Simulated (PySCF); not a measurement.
# Run report: SiNH$_{4}$F, frequency calculation

SiNH$_{4}$F, computed with RKS PBE0-D4/def2-TZVP, density fitting (PySCF 2.14.0).

The geometry comes from this level: PBE0-D4/def2-TZVP.

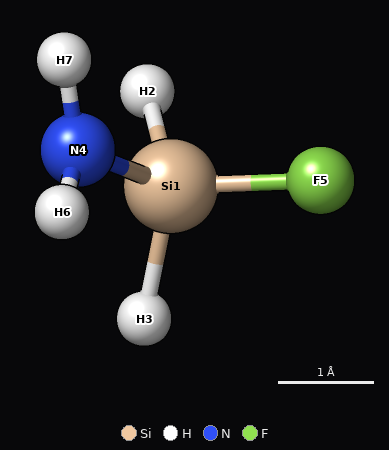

Figure 1. The input geometry (ball-and-stick view, seen at a tilt; atoms are numbered from 1 in the order of the input).

## Input file
```python
import json, numpy as np
from pyscf import gto, scf, dft, mp, cc
EV, BOHR = 27.211386245988, 0.529177210903
mol = gto.M(atom="""
Si -1.058621 0.045804 0.391498
H -1.566392 -1.221323 -0.178303
H -2.082037 0.837365 1.108554
N -0.443149 0.991333 -0.874276
F 0.023966 -0.375798 1.498265
H -0.254441 1.973355 -0.762292
H 0.093259 0.590669 -1.625398
""", basis="def2-tzvp", charge=0, spin=0, max_memory=8670, verbose=0)
def mean_field(mol, dm=None):
    mf = dft.RKS(mol, xc="pbe0").density_fit()
    mf.conv_tol = 1e-9; mf.grids.level = 4
    mf.kernel(dm0=dm)
    if not mf.converged: mf = mf.newton().run(mf.mo_coeff, mf.mo_occ)
    assert mf.converged
    return mf
def d4(mol):
    from pyscf.dispersion.dftd4 import DFTD4Dispersion
    real = gto.M(atom=[(mol.atom_pure_symbol(i), mol.atom_coord(i)) for i in range(7)], unit='B', charge=mol.charge, spin=None, basis='def2-svp', verbose=0)
    r = DFTD4Dispersion(real, xc="pbe0", atm=True).get_dispersion(grad=True); return r["energy"], r["gradient"]
def energy_and_gradient(mol, dm=None):
    mf = mean_field(mol, dm); e, g = d4(mol)
    return mf, (mf.e_tot + e) * EV, (mf.nuc_grad_method().kernel()[:7] + g) * EV / BOHR
out = {}
from pyscf.hessian import thermo
mf = mean_field(mol); n = mol.natm; h = mf.Hessian().kernel(); x0 = mol.atom_coords()
for i in range(n):
    for a in range(3):
        g = []
        for s in (1, -1):
            x = x0.copy(); x[i, a] += s * 0.005; g.append(d4(mol.set_geom_(x, unit='B', inplace=False))[1])
        h[i, :, a, :] += (g[0] - g[1]) / 0.01
for i in range(n): h[i, i] -= h[i].sum(0)  # translational sum rule: the analytic Hessian lacks the grid's response
w = thermo.harmonic_analysis(mol, h, imaginary_freq=False)['freq_wavenumber']; r = w[w > 0] * 1.239842e-4; T = [298.15, 498.15, 698.15, 898.15]
print("Vibrations: " + " ".join(f"{a:.2f}" for a in w) + f" cm⁻¹, zero-point energy {r.sum() / 2:.6f} eV")
A = [r.sum() / 2 + 8.617333e-5 * t * np.log(1 - np.exp(-r / 8.617333e-5 / t)).sum() for t in T]
out.update(energy=(mf.e_tot + d4(mol)[0]) * EV, converged=True, hessian=(h.transpose(0, 2, 1, 3).reshape(3 * n, -1) * EV / BOHR**2).round(5).tolist(), temperatures=T, free_energy=A)
out['s2'] = mf.spin_square()[0]; out['nelec'] = mol.nelec
print(f"Total energy {out['energy']:.6f} eV, <S^2> {out['s2']:.4f}")
json.dump(out, open("out.json", "w"), default=float)
```

Run as:
```bash
OMP_NUM_THREADS=4 python run.py
```

## The program's output
```
Vibrations: 264.25 294.33 379.84 560.55 800.52 828.77 898.88 903.72 940.46 962.69 1585.11 2255.78 2261.53 3617.38 3711.71 cm⁻¹, zero-point energy 1.256301 eV
Total energy -12146.752833 eV, <S^2> 0.0000
```

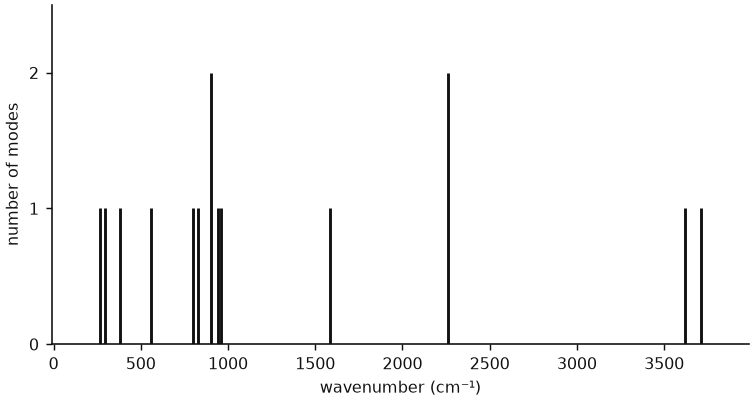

Figure 2. Harmonic vibrational wavenumbers from the force constants; neighbouring modes closer than 16 cm⁻¹ are counted in one stick. 15 modes from 264 to 3712 cm⁻¹, none imaginary.

## Results in brief

```tsv
quantity	value
outcome	converged
total energy	−12146.7528 eV
hardware	4 threads of AMD EPYC, 23 GiB of memory available, shared host
wall time	55 s (CPU time 3.2 min)
peak memory	1.7 GiB
```
